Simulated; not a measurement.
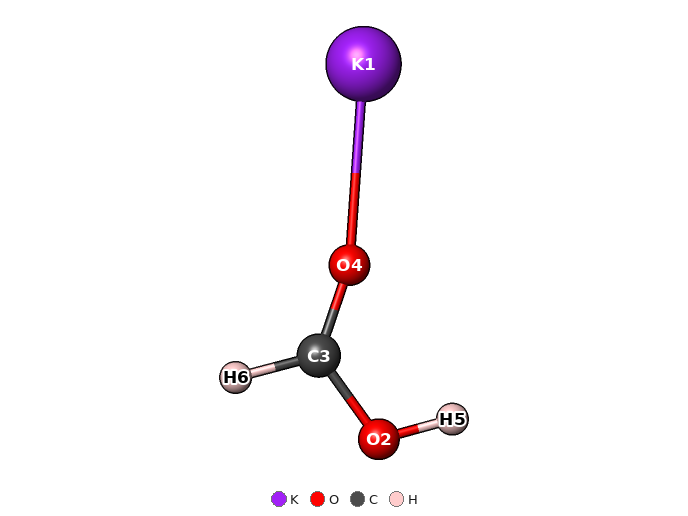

State: charge +1, singlet. Sticks follow a distance rule. Harmonic vibrations computed with RKS PBE0-D4/def2-TZVP at a stationary point of the same level.

Is this a minimum or a saddle point?

A minimum: no imaginary frequency, and the lowest mode lies at 81 cm⁻¹.

How many vibrational modes are there, and where do they lie?

12 modes: 81, 95, 176, 648, 719, 1087, 1191, 1367, 1415, 1787, 3112, 3750 cm⁻¹.

Time and hardware: the PBE0-D4/def2-TZVP vibrational analysis behind this (6 atoms in its input) took 70 s on 2 threads (processor not recorded). The program was a development build.
